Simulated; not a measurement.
# Molecular dynamics, with input and output: CH$_{4}$F$_{2}$OSi (part 1 of 2)

- system: CH$_{4}$F$_{2}$OSi
- method: RKS B3LYP-D4/STO-3G

It belongs to a series of runs on one base structure; here: dynamics from the start. Figures and captions count atoms from 1; the log counts them from 0 in places.

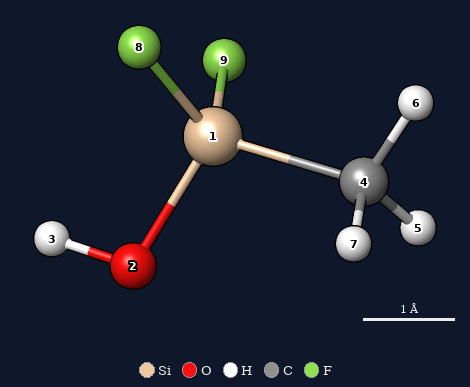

*The structure as given in the input (ball-and-stick view, seen at a tilt; atoms are numbered from 1 in the order of the input).*

Bond lengths as drawn: C–H 1.10 Å, C–Si 1.87 Å, F–Si 1.63 Å, H–O 1.02 Å and O–Si 1.70 Å.

### The input
```yaml
crystal:
  periodic: [false, false, false]
  atoms:
    - { symbol: Si, position_ang: [0.002884, -0.012817, -0.002867] }
    - { symbol: O, position_ang: [0.062957, -0.210187, 1.685615] }
    - { symbol: H, position_ang: [-0.913426, -0.225397, 1.989076] }
    - { symbol: C, position_ang: [1.771886, 0.002378, -0.614523] }
    - { symbol: H, position_ang: [2.232427, -0.988131, -0.509896] }
    - { symbol: H, position_ang: [1.831304, 0.289571, -1.672005] }
    - { symbol: H, position_ang: [2.377422, 0.71341, -0.038624] }
    - { symbol: F, position_ang: [-0.794388, 1.363065, -0.380607] }
    - { symbol: F, position_ang: [-0.876565, -1.213292, -0.67897] }
basis:
  gaussian: { orbitals: STO-3G }
hamiltonian:
  xc: b3lyp
  dispersion: d4
md:
  timestep: 0.5
  n_steps: 150
  ensemble: nvt_langevin
  temperature: 700.0
  initial_velocities: maxwell_boltzmann
  seed: 113081
  friction: 0.05
```

Run on 1 thread of Intel Xeon @ 2.50GHz (Skylake/Cascade Lake), 32 GiB of memory available, shared host.

Command:
```bash
dft run input.yaml --threads 1 --pin off --max-ram 2048MiB --backend cpu --events-out ev --progress --plain --runs-dir out
```

### What the program printed
```
Engine: dft, x86_64-unknown-linux-gnu
Functional definition: B3LYP
  parameter a0 = 0.2
  parameter ax = 0.72
  parameter ac = 0.81
  exchange = (1 - a0 - ax)*slater_x + ax*b88_x + a0*exact_x
  correlation = (1 - ac)*vwn_rpa_c + ac*lyp_c
475 factors; integrals over basis functions are off by at most 9.9e-6 eV
mean field evaluation 1: about -16246.8727 eV, gradient 3.1e1 eV
mean field evaluation 2: about -16247.3246 eV, gradient 3.1e1 eV
mean field evaluation 4: about -16250.3013 eV, gradient 8.5e-1 eV
mean field evaluation 8: about -16250.2797 eV, gradient 2.4e-3 eV
mean field -16250.27969017 eV, -597.1867637784 hartree, gradient 7.7e-5 eV, S^2 0.000000; 0 other end points of the search recorded, 0 dependent functions left out
the calculation of the forces begins
reference -16250.27985202 eV, -597.1867697266 hartree; 25, 25 occupied and 8, 8 virtual orbitals, 475 factors
md step     0: t =     0.00 fs  T =   622.2 K  F+E_penalty+E_count = -16250.54396396 eV  E_kin = 0.723856 eV  (20 SCF iters)
these checks for a lower state are left out or cut short: starts, cluster_reference, orbital_swaps, neighbouring_geometries, increment
475 factors; integrals over basis functions are off by at most 9.9e-6 eV
mean field evaluation 16: about -16250.2494 eV, gradient 4.1e-5 eV
mean field -16250.24937390 eV, -597.1856496760 hartree, gradient 8.5e-6 eV, S^2 0.000000; 0 other end points of the search recorded, 0 dependent functions left out
the calculation of the forces begins
reference -16250.24953623 eV, -597.1856556417 hartree; 25, 25 occupied and 8, 8 virtual orbitals, 475 factors
md step     1: t =     0.50 fs  T =   593.5 K  F+E_penalty+E_count = -16250.51357479 eV  E_kin = 0.690464 eV  (26 SCF iters, 3 dispersion substeps)
[... from here on the SCF iterations and repeated set-up lines of each step are left out, up to the last step ...]
md step     2: t =     1.00 fs  T =   446.9 K  F+E_penalty+E_count = -16250.44350446 eV  E_kin = 0.519933 eV  (26 SCF iters, 3 dispersion substeps)
md step     3: t =     1.50 fs  T =   432.9 K  F+E_penalty+E_count = -16250.37615420 eV  E_kin = 0.503640 eV  (26 SCF iters, 3 dispersion substeps)
md step     4: t =     2.00 fs  T =   388.2 K  F+E_penalty+E_count = -16250.34294491 eV  E_kin = 0.451555 eV  (25 SCF iters, 3 dispersion substeps)
md step     5: t =     2.50 fs  T =   445.3 K  F+E_penalty+E_count = -16250.34841843 eV  E_kin = 0.518092 eV  (25 SCF iters, 3 dispersion substeps)
md step     6: t =     3.00 fs  T =   506.4 K  F+E_penalty+E_count = -16250.37459291 eV  E_kin = 0.589071 eV  (26 SCF iters, 3 dispersion substeps)
md step     7: t =     3.50 fs  T =   517.1 K  F+E_penalty+E_count = -16250.39776501 eV  E_kin = 0.601534 eV  (26 SCF iters, 3 dispersion substeps)
md step     8: t =     4.00 fs  T =   468.7 K  F+E_penalty+E_count = -16250.39839491 eV  E_kin = 0.545251 eV  (26 SCF iters, 3 dispersion substeps)
md step     9: t =     4.50 fs  T =   396.2 K  F+E_penalty+E_count = -16250.36674395 eV  E_kin = 0.460901 eV  (26 SCF iters, 3 dispersion substeps)
md step    10: t =     5.00 fs  T =   353.7 K  F+E_penalty+E_count = -16250.31551904 eV  E_kin = 0.411418 eV  (26 SCF iters, 3 dispersion substeps)
md step    11: t =     5.50 fs  T =   321.5 K  F+E_penalty+E_count = -16250.26039925 eV  E_kin = 0.374025 eV  (26 SCF iters, 3 dispersion substeps)
md step    12: t =     6.00 fs  T =   299.9 K  F+E_penalty+E_count = -16250.21834924 eV  E_kin = 0.348851 eV  (26 SCF iters, 3 dispersion substeps)
md step    13: t =     6.50 fs  T =   384.4 K  F+E_penalty+E_count = -16250.20181054 eV  E_kin = 0.447206 eV  (26 SCF iters, 3 dispersion substeps)
md step    14: t =     7.00 fs  T =   427.0 K  F+E_penalty+E_count = -16250.22132632 eV  E_kin = 0.496777 eV  (26 SCF iters, 3 dispersion substeps)
md step    15: t =     7.50 fs  T =   451.1 K  F+E_penalty+E_count = -16250.26803758 eV  E_kin = 0.524825 eV  (22 SCF iters, 3 dispersion substeps)
md step    16: t =     8.00 fs  T =   524.1 K  F+E_penalty+E_count = -16250.32195318 eV  E_kin = 0.609683 eV  (26 SCF iters, 3 dispersion substeps)
md step    17: t =     8.50 fs  T =   585.1 K  F+E_penalty+E_count = -16250.35030335 eV  E_kin = 0.680701 eV  (26 SCF iters, 3 dispersion substeps)
md step    18: t =     9.00 fs  T =   573.9 K  F+E_penalty+E_count = -16250.32854263 eV  E_kin = 0.667666 eV  (26 SCF iters, 3 dispersion substeps)
md step    19: t =     9.50 fs  T =   587.5 K  F+E_penalty+E_count = -16250.25622612 eV  E_kin = 0.683480 eV  (26 SCF iters, 3 dispersion substeps)
md step    20: t =    10.00 fs  T =   487.7 K  F+E_penalty+E_count = -16250.16062969 eV  E_kin = 0.567305 eV  (26 SCF iters, 3 dispersion substeps)
md step    21: t =    10.50 fs  T =   450.9 K  F+E_penalty+E_count = -16250.08464912 eV  E_kin = 0.524544 eV  (26 SCF iters, 3 dispersion substeps)
md step    22: t =    11.00 fs  T =   408.6 K  F+E_penalty+E_count = -16250.05031312 eV  E_kin = 0.475344 eV  (26 SCF iters, 3 dispersion substeps)
md step    23: t =    11.50 fs  T =   320.1 K  F+E_penalty+E_count = -16250.06332007 eV  E_kin = 0.372344 eV  (26 SCF iters, 3 dispersion substeps)
md step    24: t =    12.00 fs  T =   403.6 K  F+E_penalty+E_count = -16250.11453638 eV  E_kin = 0.469527 eV  (26 SCF iters, 3 dispersion substeps)
md step    25: t =    12.50 fs  T =   508.9 K  F+E_penalty+E_count = -16250.17174712 eV  E_kin = 0.591994 eV  (26 SCF iters, 3 dispersion substeps)
md step    26: t =    13.00 fs  T =   510.7 K  F+E_penalty+E_count = -16250.20229760 eV  E_kin = 0.594159 eV  (26 SCF iters, 3 dispersion substeps)
md step    27: t =    13.50 fs  T =   512.4 K  F+E_penalty+E_count = -16250.19150498 eV  E_kin = 0.596066 eV  (26 SCF iters, 3 dispersion substeps)
md step    28: t =    14.00 fs  T =   495.7 K  F+E_penalty+E_count = -16250.15947474 eV  E_kin = 0.576644 eV  (26 SCF iters, 3 dispersion substeps)
md step    29: t =    14.50 fs  T =   443.2 K  F+E_penalty+E_count = -16250.12239867 eV  E_kin = 0.515627 eV  (26 SCF iters, 3 dispersion substeps)
md step    30: t =    15.00 fs  T =   435.2 K  F+E_penalty+E_count = -16250.09918331 eV  E_kin = 0.506233 eV  (26 SCF iters, 3 dispersion substeps)
md step    31: t =    15.50 fs  T =   428.5 K  F+E_penalty+E_count = -16250.09615362 eV  E_kin = 0.498536 eV  (25 SCF iters, 3 dispersion substeps)
md step    32: t =    16.00 fs  T =   404.1 K  F+E_penalty+E_count = -16250.10912434 eV  E_kin = 0.470054 eV  (22 SCF iters, 3 dispersion substeps)
md step    33: t =    16.50 fs  T =   427.8 K  F+E_penalty+E_count = -16250.14125591 eV  E_kin = 0.497625 eV  (26 SCF iters, 3 dispersion substeps)
md step    34: t =    17.00 fs  T =   545.1 K  F+E_penalty+E_count = -16250.20049405 eV  E_kin = 0.634110 eV  (26 SCF iters, 3 dispersion substeps)
md step    35: t =    17.50 fs  T =   536.5 K  F+E_penalty+E_count = -16250.27016919 eV  E_kin = 0.624148 eV  (26 SCF iters, 3 dispersion substeps)
md step    36: t =    18.00 fs  T =   568.2 K  F+E_penalty+E_count = -16250.31672793 eV  E_kin = 0.661025 eV  (25 SCF iters, 3 dispersion substeps)
md step    37: t =    18.50 fs  T =   641.8 K  F+E_penalty+E_count = -16250.31660581 eV  E_kin = 0.746648 eV  (25 SCF iters, 3 dispersion substeps)
md step    38: t =    19.00 fs  T =   631.2 K  F+E_penalty+E_count = -16250.26694155 eV  E_kin = 0.734314 eV  (25 SCF iters, 3 dispersion substeps)
md step    39: t =    19.50 fs  T =   584.6 K  F+E_penalty+E_count = -16250.18861352 eV  E_kin = 0.680119 eV  (26 SCF iters, 3 dispersion substeps)
md step    40: t =    20.00 fs  T =   529.9 K  F+E_penalty+E_count = -16250.10582702 eV  E_kin = 0.616503 eV  (26 SCF iters, 3 dispersion substeps)
md step    41: t =    20.50 fs  T =   428.1 K  F+E_penalty+E_count = -16250.05100093 eV  E_kin = 0.497969 eV  (26 SCF iters, 3 dispersion substeps)
md step    42: t =    21.00 fs  T =   508.7 K  F+E_penalty+E_count = -16250.04969768 eV  E_kin = 0.591749 eV  (26 SCF iters, 3 dispersion substeps)
md step    43: t =    21.50 fs  T =   434.5 K  F+E_penalty+E_count = -16250.08438504 eV  E_kin = 0.505420 eV  (26 SCF iters, 3 dispersion substeps)
md step    44: t =    22.00 fs  T =   533.1 K  F+E_penalty+E_count = -16250.15046880 eV  E_kin = 0.620214 eV  (26 SCF iters, 3 dispersion substeps)
md step    45: t =    22.50 fs  T =   587.1 K  F+E_penalty+E_count = -16250.21555015 eV  E_kin = 0.683033 eV  (26 SCF iters, 3 dispersion substeps)
md step    46: t =    23.00 fs  T =   567.8 K  F+E_penalty+E_count = -16250.24852178 eV  E_kin = 0.660553 eV  (26 SCF iters, 3 dispersion substeps)
md step    47: t =    23.50 fs  T =   532.7 K  F+E_penalty+E_count = -16250.24862241 eV  E_kin = 0.619691 eV  (25 SCF iters, 3 dispersion substeps)
md step    48: t =    24.00 fs  T =   529.7 K  F+E_penalty+E_count = -16250.22119732 eV  E_kin = 0.616258 eV  (25 SCF iters, 3 dispersion substeps)
md step    49: t =    24.50 fs  T =   487.7 K  F+E_penalty+E_count = -16250.17877318 eV  E_kin = 0.567321 eV  (25 SCF iters, 3 dispersion substeps)
md step    50: t =    25.00 fs  T =   464.7 K  F+E_penalty+E_count = -16250.13284977 eV  E_kin = 0.540622 eV  (22 SCF iters, 3 dispersion substeps)
md step    51: t =    25.50 fs  T =   388.2 K  F+E_penalty+E_count = -16250.08858566 eV  E_kin = 0.451587 eV  (26 SCF iters, 3 dispersion substeps)
md step    52: t =    26.00 fs  T =   387.8 K  F+E_penalty+E_count = -16250.05643386 eV  E_kin = 0.451115 eV  (26 SCF iters, 3 dispersion substeps)
md step    53: t =    26.50 fs  T =   434.7 K  F+E_penalty+E_count = -16250.04611261 eV  E_kin = 0.505728 eV  (26 SCF iters, 3 dispersion substeps)
md step    54: t =    27.00 fs  T =   481.0 K  F+E_penalty+E_count = -16250.06075734 eV  E_kin = 0.559547 eV  (26 SCF iters, 3 dispersion substeps)
md step    55: t =    27.50 fs  T =   548.7 K  F+E_penalty+E_count = -16250.10188793 eV  E_kin = 0.638294 eV  (26 SCF iters, 3 dispersion substeps)
md step    56: t =    28.00 fs  T =   613.7 K  F+E_penalty+E_count = -16250.17029885 eV  E_kin = 0.713931 eV  (26 SCF iters, 3 dispersion substeps)
md step    57: t =    28.50 fs  T =   561.3 K  F+E_penalty+E_count = -16250.23230874 eV  E_kin = 0.653006 eV  (26 SCF iters, 3 dispersion substeps)
md step    58: t =    29.00 fs  T =   612.2 K  F+E_penalty+E_count = -16250.25222288 eV  E_kin = 0.712245 eV  (26 SCF iters, 3 dispersion substeps)
md step    59: t =    29.50 fs  T =   660.0 K  F+E_penalty+E_count = -16250.22238889 eV  E_kin = 0.767810 eV  (26 SCF iters, 3 dispersion substeps)
md step    60: t =    30.00 fs  T =   582.1 K  F+E_penalty+E_count = -16250.15594197 eV  E_kin = 0.677216 eV  (25 SCF iters, 3 dispersion substeps)
md step    61: t =    30.50 fs  T =   426.6 K  F+E_penalty+E_count = -16250.08346114 eV  E_kin = 0.496235 eV  (26 SCF iters, 3 dispersion substeps)
md step    62: t =    31.00 fs  T =   455.6 K  F+E_penalty+E_count = -16250.04073103 eV  E_kin = 0.530055 eV  (24 SCF iters, 3 dispersion substeps)
md step    63: t =    31.50 fs  T =   477.4 K  F+E_penalty+E_count = -16250.04858018 eV  E_kin = 0.555375 eV  (25 SCF iters, 3 dispersion substeps)
md step    64: t =    32.00 fs  T =   541.0 K  F+E_penalty+E_count = -16250.09597849 eV  E_kin = 0.629329 eV  (26 SCF iters, 3 dispersion substeps)
md step    65: t =    32.50 fs  T =   562.4 K  F+E_penalty+E_count = -16250.15852098 eV  E_kin = 0.654268 eV  (26 SCF iters, 3 dispersion substeps)
md step    66: t =    33.00 fs  T =   663.8 K  F+E_penalty+E_count = -16250.21748049 eV  E_kin = 0.772182 eV  (26 SCF iters, 3 dispersion substeps)
md step    67: t =    33.50 fs  T =   684.0 K  F+E_penalty+E_count = -16250.24458776 eV  E_kin = 0.795741 eV  (26 SCF iters, 3 dispersion substeps)
md step    68: t =    34.00 fs  T =   627.2 K  F+E_penalty+E_count = -16250.22409807 eV  E_kin = 0.729654 eV  (22 SCF iters, 3 dispersion substeps)
md step    69: t =    34.50 fs  T =   643.6 K  F+E_penalty+E_count = -16250.17021947 eV  E_kin = 0.748730 eV  (26 SCF iters, 3 dispersion substeps)
md step    70: t =    35.00 fs  T =   553.6 K  F+E_penalty+E_count = -16250.09549061 eV  E_kin = 0.644065 eV  (26 SCF iters, 3 dispersion substeps)
md step    71: t =    35.50 fs  T =   466.1 K  F+E_penalty+E_count = -16250.02604096 eV  E_kin = 0.542289 eV  (26 SCF iters, 3 dispersion substeps)
md step    72: t =    36.00 fs  T =   442.8 K  F+E_penalty+E_count = -16249.99942182 eV  E_kin = 0.515136 eV  (26 SCF iters, 3 dispersion substeps)
md step    73: t =    36.50 fs  T =   489.7 K  F+E_penalty+E_count = -16250.03389725 eV  E_kin = 0.569714 eV  (26 SCF iters, 3 dispersion substeps)
md step    74: t =    37.00 fs  T =   566.7 K  F+E_penalty+E_count = -16250.10315931 eV  E_kin = 0.659265 eV  (26 SCF iters, 3 dispersion substeps)
md step    75: t =    37.50 fs  T =   594.3 K  F+E_penalty+E_count = -16250.16009259 eV  E_kin = 0.691358 eV  (26 SCF iters, 3 dispersion substeps)
md step    76: t =    38.00 fs  T =   619.7 K  F+E_penalty+E_count = -16250.16821476 eV  E_kin = 0.720975 eV  (26 SCF iters, 3 dispersion substeps)
md step    77: t =    38.50 fs  T =   573.1 K  F+E_penalty+E_count = -16250.13352423 eV  E_kin = 0.666696 eV  (26 SCF iters, 3 dispersion substeps)
md step    78: t =    39.00 fs  T =   562.6 K  F+E_penalty+E_count = -16250.08305264 eV  E_kin = 0.654517 eV  (26 SCF iters, 3 dispersion substeps)
md step    79: t =    39.50 fs  T =   537.7 K  F+E_penalty+E_count = -16250.02875748 eV  E_kin = 0.625478 eV  (26 SCF iters, 3 dispersion substeps)
md step    80: t =    40.00 fs  T =   594.0 K  F+E_penalty+E_count = -16249.99580083 eV  E_kin = 0.691021 eV  (26 SCF iters, 3 dispersion substeps)
md step    81: t =    40.50 fs  T =   636.7 K  F+E_penalty+E_count = -16250.00027939 eV  E_kin = 0.740656 eV  (26 SCF iters, 3 dispersion substeps)
md step    82: t =    41.00 fs  T =   632.5 K  F+E_penalty+E_count = -16250.02641642 eV  E_kin = 0.735822 eV  (26 SCF iters, 3 dispersion substeps)
md step    83: t =    41.50 fs  T =   712.4 K  F+E_penalty+E_count = -16250.05178817 eV  E_kin = 0.828750 eV  (26 SCF iters, 3 dispersion substeps)
md step    84: t =    42.00 fs  T =   811.2 K  F+E_penalty+E_count = -16250.06277369 eV  E_kin = 0.943739 eV  (26 SCF iters, 3 dispersion substeps)
md step    85: t =    42.50 fs  T =   748.4 K  F+E_penalty+E_count = -16250.04437364 eV  E_kin = 0.870664 eV  (22 SCF iters, 3 dispersion substeps)
md step    86: t =    43.00 fs  T =   738.8 K  F+E_penalty+E_count = -16250.00202703 eV  E_kin = 0.859443 eV  (26 SCF iters, 3 dispersion substeps)
md step    87: t =    43.50 fs  T =   723.6 K  F+E_penalty+E_count = -16249.95062921 eV  E_kin = 0.841833 eV  (26 SCF iters, 3 dispersion substeps)
md step    88: t =    44.00 fs  T =   723.9 K  F+E_penalty+E_count = -16249.89756089 eV  E_kin = 0.842132 eV  (26 SCF iters, 3 dispersion substeps)
md step    89: t =    44.50 fs  T =   699.6 K  F+E_penalty+E_count = -16249.85467797 eV  E_kin = 0.813894 eV  (26 SCF iters, 3 dispersion substeps)
md step    90: t =    45.00 fs  T =   816.8 K  F+E_penalty+E_count = -16249.83027708 eV  E_kin = 0.950159 eV  (26 SCF iters, 3 dispersion substeps)
md step    91: t =    45.50 fs  T =   786.1 K  F+E_penalty+E_count = -16249.81129449 eV  E_kin = 0.914476 eV  (25 SCF iters, 3 dispersion substeps)
md step    92: t =    46.00 fs  T =   750.8 K  F+E_penalty+E_count = -16249.80819871 eV  E_kin = 0.873479 eV  (25 SCF iters, 3 dispersion substeps)
md step    93: t =    46.50 fs  T =   786.6 K  F+E_penalty+E_count = -16249.81692900 eV  E_kin = 0.915065 eV  (26 SCF iters, 3 dispersion substeps)
md step    94: t =    47.00 fs  T =   970.7 K  F+E_penalty+E_count = -16249.83423651 eV  E_kin = 1.129262 eV  (26 SCF iters, 3 dispersion substeps)
md step    95: t =    47.50 fs  T =  1062.0 K  F+E_penalty+E_count = -16249.86130736 eV  E_kin = 1.235423 eV  (26 SCF iters, 3 dispersion substeps)
md step    96: t =    48.00 fs  T =   945.2 K  F+E_penalty+E_count = -16249.86898779 eV  E_kin = 1.099568 eV  (26 SCF iters, 3 dispersion substeps)
md step    97: t =    48.50 fs  T =   873.4 K  F+E_penalty+E_count = -16249.84612927 eV  E_kin = 1.016055 eV  (26 SCF iters, 3 dispersion substeps)
md step    98: t =    49.00 fs  T =   849.9 K  F+E_penalty+E_count = -16249.80964227 eV  E_kin = 0.988702 eV  (26 SCF iters, 3 dispersion substeps)
md step    99: t =    49.50 fs  T =   808.4 K  F+E_penalty+E_count = -16249.78170881 eV  E_kin = 0.940479 eV  (26 SCF iters, 3 dispersion substeps)
md step   100: t =    50.00 fs  T =   793.3 K  F+E_penalty+E_count = -16249.77148804 eV  E_kin = 0.922858 eV  (26 SCF iters, 3 dispersion substeps)
md step   101: t =    50.50 fs  T =   839.4 K  F+E_penalty+E_count = -16249.78800756 eV  E_kin = 0.976520 eV  (26 SCF iters, 3 dispersion substeps)
md step   102: t =    51.00 fs  T =   771.0 K  F+E_penalty+E_count = -16249.83056724 eV  E_kin = 0.896955 eV  (22 SCF iters, 3 dispersion substeps)
md step   103: t =    51.50 fs  T =   773.0 K  F+E_penalty+E_count = -16249.88195254 eV  E_kin = 0.899269 eV  (26 SCF iters, 3 dispersion substeps)
md step   104: t =    52.00 fs  T =   788.8 K  F+E_penalty+E_count = -16249.92174261 eV  E_kin = 0.917657 eV  (26 SCF iters, 3 dispersion substeps)
md step   105: t =    52.50 fs  T =   778.1 K  F+E_penalty+E_count = -16249.94088128 eV  E_kin = 0.905238 eV  (26 SCF iters, 3 dispersion substeps)
md step   106: t =    53.00 fs  T =   923.5 K  F+E_penalty+E_count = -16249.93879414 eV  E_kin = 1.074347 eV  (26 SCF iters, 3 dispersion substeps)
md step   107: t =    53.50 fs  T =   778.6 K  F+E_penalty+E_count = -16249.91659827 eV  E_kin = 0.905720 eV  (26 SCF iters, 3 dispersion substeps)
md step   108: t =    54.00 fs  T =   792.6 K  F+E_penalty+E_count = -16249.88323017 eV  E_kin = 0.922009 eV  (25 SCF iters, 3 dispersion substeps)
md step   109: t =    54.50 fs  T =   722.0 K  F+E_penalty+E_count = -16249.83784985 eV  E_kin = 0.839917 eV  (25 SCF iters, 3 dispersion substeps)
md step   110: t =    55.00 fs  T =   612.5 K  F+E_penalty+E_count = -16249.79663186 eV  E_kin = 0.712501 eV  (24 SCF iters, 3 dispersion substeps)
md step   111: t =    55.50 fs  T =   569.0 K  F+E_penalty+E_count = -16249.78392347 eV  E_kin = 0.661923 eV  (25 SCF iters, 3 dispersion substeps)
md step   112: t =    56.00 fs  T =   674.3 K  F+E_penalty+E_count = -16249.80907902 eV  E_kin = 0.784495 eV  (26 SCF iters, 3 dispersion substeps)
md step   113: t =    56.50 fs  T =   742.5 K  F+E_penalty+E_count = -16249.85417842 eV  E_kin = 0.863784 eV  (25 SCF iters, 3 dispersion substeps)
md step   114: t =    57.00 fs  T =   804.1 K  F+E_penalty+E_count = -16249.90337839 eV  E_kin = 0.935414 eV  (26 SCF iters, 3 dispersion substeps)
md step   115: t =    57.50 fs  T =   763.6 K  F+E_penalty+E_count = -16249.94457290 eV  E_kin = 0.888344 eV  (26 SCF iters, 3 dispersion substeps)
```

Timing: the B3LYP-D4/STO-3G dynamics run behind this (9 atoms in its input) took 4.8 min (wall time) on one thread of Intel Xeon Platinum 8259CL (Skylake/Cascade Lake). The machine was shared, so the time is rough. The program was a development build.
